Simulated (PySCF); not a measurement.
# C₆H₇N: runs on many settings

Which settings matter for C₆H₇N (`N#C/C=C\C1CC1`), and how do bad ones show?

The runs use PySCF 2.14.0, with density-fitted response routines of our own; the level of theory stands in each step. All values are computed, except where a source is named. Atoms count from 0, in the outputs and in this text.

**1. The starting structure**

14 atoms, charge 0, multiplicity 1; geometry from: GFN2-xTB.

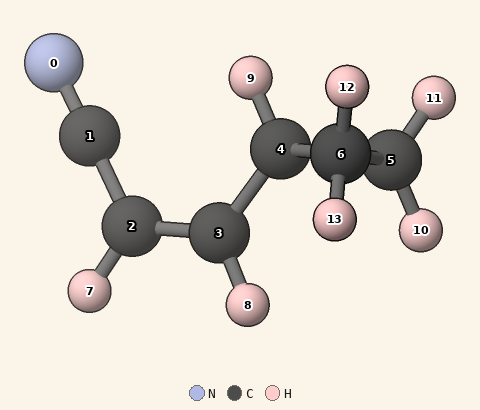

The starting geometry (nitrogen light blue, carbon dark grey, hydrogen pink), atoms numbered.

**2. Shielding tensors: PBE0/pcseg-1**

Job settings and geometry (Å):

```
{"job": {"kind": "nmr", "xc": "PBE0", "basis": "pcseg-1", "pop": true, "scf": {"guess": "vsap"}}, "charge": 0, "multiplicity": 1}
N      2.990559     1.621729    -0.923275
C      2.534980     0.684037    -0.442603
C      1.996694    -0.473052     0.146523
C      0.681797    -0.671176     0.298127
C     -0.350471     0.273456    -0.116708
C     -1.613176     0.382109     0.706953
C     -1.666235    -0.261975    -0.633269
H      2.722788    -1.204661     0.473739
H      0.335413    -1.587855     0.758127
H      0.024727     1.182950    -0.569656
H     -1.696782    -0.245221     1.581678
H     -2.042722     1.363691     0.831189
H     -2.131966     0.269165    -1.448466
H     -1.786283    -1.333670    -0.684524
```

Level: GIAO PBE0/pcseg-1 NMR shielding, non-relativistic, gas phase.

The run is started by

```sh
OMP_NUM_THREADS=1 python probes_run.py task.json out
```

The driver reads the jobs from task.json and runs them one after another.

Output:

```text
final grid: 115848 points
cycle   1  E = -284.1638648289  dE =  1.637e+00  |g| = 3.216e+00  |ddm| = 7.910e+00
cycle   2  E = -262.1898681885  dE =  2.197e+01  |g| = 7.381e+00  |ddm| = 1.261e+01
cycle   3  E = -285.8587626126  dE = -2.367e+01  |g| = 1.969e+00  |ddm| = 1.080e+01
cycle   4  E = -287.0702319321  dE = -1.211e+00  |g| = 4.743e-01  |ddm| = 2.754e+00
cycle   5  E = -287.0602420081  dE =  9.990e-03  |g| = 5.594e-01  |ddm| = 7.744e-01
cycle   6  E = -287.1326942234  dE = -7.245e-02  |g| = 7.284e-02  |ddm| = 5.462e-01
cycle   7  E = -287.1337244736  dE = -1.030e-03  |g| = 3.602e-02  |ddm| = 1.113e-01
cycle   8  E = -287.1340373986  dE = -3.129e-04  |g| = 1.040e-02  |ddm| = 4.430e-02
cycle   9  E = -287.1340625888  dE = -2.519e-05  |g| = 2.136e-03  |ddm| = 1.013e-02
cycle  10  E = -287.1340635261  dE = -9.374e-07  |g| = 1.009e-03  |ddm| = 2.384e-03
cycle  11  E = -287.1340637842  dE = -2.580e-07  |g| = 1.625e-04  |ddm| = 1.172e-03
cycle  12  E = -287.1340637912  dE = -7.004e-09  |g| = 6.814e-05  |ddm| = 3.116e-04
cycle  13  E = -287.1340637922  dE = -1.008e-09  |g| = 2.931e-05  |ddm| = 9.336e-05
cycle  14  E = -287.1340637924  dE = -2.137e-10  |g| = 1.787e-06  |ddm| = 2.807e-05
converged SCF energy = -287.1340637924

GIAO shielding tensors (ppm)
atom      isotropic    diamagn.    paramagn.     s11        s22        s33       span
  0 N      -31.178     338.404    -369.581   -176.766   -141.671    224.905    401.671
  1 C       80.001     262.766    -182.765    -26.190    -25.576    291.768    317.959
  2 C       95.233     254.278    -159.045     -2.736    120.470    167.964    170.700
  3 C       28.498     254.210    -225.712   -102.579     35.516    152.558    255.137
  4 C      175.195     248.435     -73.240    131.355    170.694    223.536     92.181
  5 C      183.628     252.642     -69.014    154.688    187.234    208.961     54.273
  6 C      183.686     252.643     -68.957    154.840    187.290    208.928     54.088
  7 H       26.716      27.758      -1.042     23.492     26.407     30.249      6.758
  8 H       26.005      31.976      -5.971     22.488     24.653     30.874      8.386
  9 H       29.585      33.871      -4.286     22.744     28.885     37.126     14.382
 10 H       31.253      31.436      -0.183     25.781     28.186     39.793     14.013
 11 H       30.705      30.997      -0.292     25.186     26.763     40.168     14.982
 12 H       30.708      31.004      -0.297     25.189     26.761     40.173     14.983
 13 H       31.250      31.436      -0.185     25.783     28.180     39.789     14.006
```

Run time: 10 s. Hardware: 1 thread of Intel Xeon 6975P-C, shared host.

Shifts follow as δ = σ(reference) − σ, with reference shieldings (ppm) from runs at the same level and on the same kind of geometry: 1H TMS 31.87, 13C TMS 197.0, 15N NH3 270.9. The references are single molecules in the gas phase, so shifts against H2O, NH3, PH3, H3PO4 or CFCl3 are not on the usual liquid scales and can be off by tens of ppm. Atoms listed in one row are averaged.

```csv
atoms,environment,σ (ppm),δ (ppm)
C3,alkene CH,28.5,168.5
C1,nitrile carbon,80.0,117.0
C2,alkene CH,95.2,101.7
C4,three-membered-ring carbon,175.2,21.8
"C5, C6",three-membered-ring carbon,183.7,13.3
H8,hydrogen on an alkene CH,26.01,5.87
H7,hydrogen on an alkene CH,26.72,5.16
H9,hydrogen on a three-membered-ring carbon,29.59,2.29
"H11, H12",hydrogen on a three-membered-ring carbon,30.71,1.17
"H10, H13",hydrogen on a three-membered-ring carbon,31.25,0.62
N0,nitrile nitrogen,-31.2,302.1
```

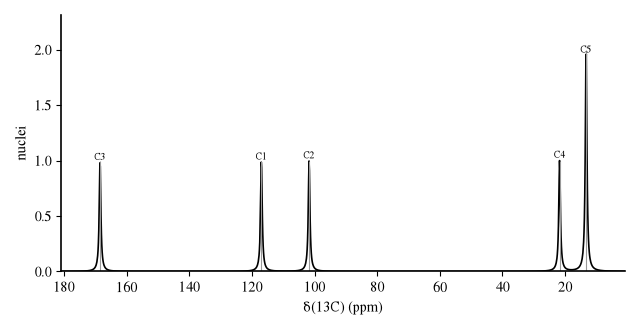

13C lines at the computed shifts, without couplings. Lines are broadened to a width of 0.62 ppm (Lorentzian).

Charges from the same density, by scheme (e):

```csv
atoms,Mulliken,IAO,Hirshfeld,ESP fit
N0,-0.21,-0.25,-0.23,-0.50
C1,0.03,0.14,0.07,0.49
C2,-0.11,-0.23,-0.05,-0.42
C3,-0.02,-0.08,0.00,-0.16
C4,-0.30,-0.14,-0.04,0.01
"C5, C6",-0.16,-0.28,-0.08,-0.30
```

Hirshfeld charges:

N0 -0.23; C1 0.07; C2 -0.05; C3 0.00; C4 -0.04; C5 -0.08; C6 -0.08; H7 0.07; H8 0.06; H9 0.05; H10 0.05; H11 0.06; H12 0.06; H13 0.05

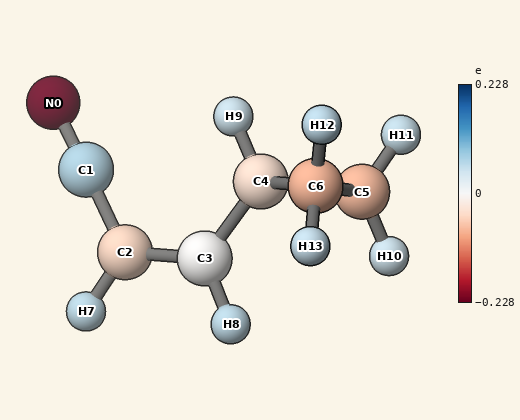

Hirshfeld charges, as colours on the atoms.

Mayer bond orders: N0–C1 3.00, C1–C2 1.07, C2–C3 1.82, C3–C4 1.05, C4–C5 0.91, C5–C6 0.98, C6–C4 0.91.

Ring of atoms C4, C5, C6: NICS(0) -43.2, NICS(1) -8.2, NICS(1)zz -22.9 ppm (means of both faces). The ring holds saturated atoms, so no π current runs round it: these values come from its σ bonds, any local π bonds and neighbouring rings, and say nothing of aromaticity.

In rings of three or four atoms NICS is ruled by the nearby σ bonds, so it says little on aromaticity.

**3. Ultraviolet spectrum: PBE0/Sadlej pVTZ**

Same as in step 2 but for these lines:

```diff
@@ -1,2 +1,2 @@
-{"job": {"kind": "nmr", "xc": "PBE0", "basis": "pcseg-1", "pop": true, "scf": {"guess": "vsap"}}, "charge": 0, "multiplicity": 1}
+{"job": {"kind": "uv", "xc": "PBE0", "basis": "Sadlej pVTZ", "nstates": 1, "ntriplets": 2, "tda": true, "scf": {"conv": 1e-11}}, "charge": 0, "multiplicity": 1}
 N      2.990559     1.621729    -0.923275
```

Method: TDA PBE0/Sadlej pVTZ, vertical, gas phase, core orbitals frozen in the response.

Output:

```text
final grid: 115848 points
cycle   1  E = -287.1933274554  dE =  1.113e+00  |g| = 4.296e-01  |ddm| = 7.982e+01
cycle   2  E = -287.0760419234  dE =  1.173e-01  |g| = 8.461e-01  |ddm| = 9.656e+00
cycle   3  E = -287.2388058463  dE = -1.628e-01  |g| = 1.277e-01  |ddm| = 3.309e+00
cycle   4  E = -287.2426331835  dE = -3.827e-03  |g| = 3.816e-02  |ddm| = 1.209e+00
cycle   5  E = -287.2429727036  dE = -3.395e-04  |g| = 9.941e-03  |ddm| = 2.782e-01
cycle   6  E = -287.2429977046  dE = -2.500e-05  |g| = 2.836e-03  |ddm| = 1.083e-01
cycle   7  E = -287.2429994993  dE = -1.795e-06  |g| = 1.170e-03  |ddm| = 3.203e-02
cycle   8  E = -287.2429998299  dE = -3.305e-07  |g| = 2.492e-04  |ddm| = 1.126e-02
cycle   9  E = -287.2429998457  dE = -1.586e-08  |g| = 7.537e-05  |ddm| = 3.826e-03
cycle  10  E = -287.2429998472  dE = -1.424e-09  |g| = 1.496e-05  |ddm| = 8.227e-04
cycle  11  E = -287.2429998472  dE = -2.149e-11  |g| = 1.335e-05  |ddm| = 1.492e-04
cycle  12  E = -287.2429998472  dE = -3.922e-11  |g| = 2.023e-06  |ddm| = 8.153e-05
cycle  13  E = -287.2429998472  dE =  5.684e-13  |g| = 1.002e-06  |ddm| = 1.874e-05
converged SCF energy = -287.2429998472

Static polarisability (au): isotropic 78.478, principal 57.343 69.542 108.550

Singlet excitations
state   eV       nm        f      main configurations
  1   5.9669    207.8   0.66377   H->L 0.88

Triplet excitations (Tamm-Dancoff, eV): 3.5342 5.9025
```

Run time: 21 s. Hardware: 1 thread of Intel Xeon 6975P-C, shared host; peak memory 0.96 GiB.

Frontier orbitals and where they lie:

```csv
orbital,eV,atoms
HOMO−3,-9.70,"C4 23 %, N0 19 %, C1 16 %"
HOMO−2,-9.45,"N0 47 %, C1 35 %, C2 7 %"
HOMO−1,-9.18,"C5 32 %, C6 32 %, C4 13 %"
HOMO,-7.46,"C2 24 %, C3 18 %, N0 15 %"
LUMO,-1.32,"C3 30 %, C2 21 %, N0 15 %"
LUMO+1,-0.19,"H8 21 %, H7 14 %, H10 12 %"
LUMO+2,0.09,"H11 19 %, H12 19 %, C5 10 %"
```

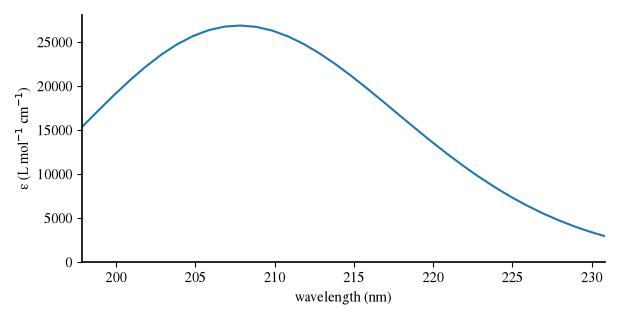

Absorption spectrum: each of the 1 states is a Gaussian band of 0.4 eV half-width at 1/e. Beyond the last state computed it falls off for lack of states.

Further results of this job:

```csv
property,computed
dipole moment (D),4.62
polarisability (Å³),11.63
HOMO–LUMO gap (eV),6.14
−ε(HOMO) (eV),7.46
```

(Continued in part 2 of 2.)
